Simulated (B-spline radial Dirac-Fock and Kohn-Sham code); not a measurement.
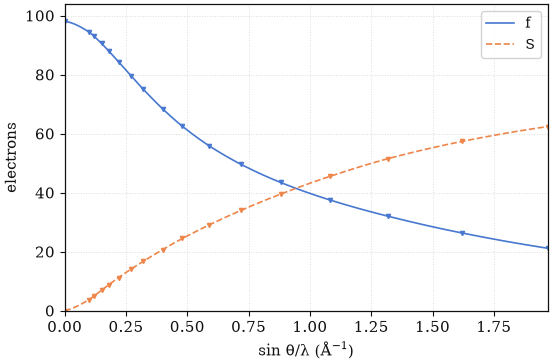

The X-ray form factor f and the incoherent scattering function S against sin θ/λ. Species: the ion Md³⁺ in the configuration [Rn] 5f11 7s1, which is not the ground configuration. Computed with a B-spline radial code: the spherical Dirac–Fock density (average of configuration), S by Waller and Hartree.

### Where has f fallen to half its forward value?

Near sin θ/λ = 0.73 Å⁻¹.
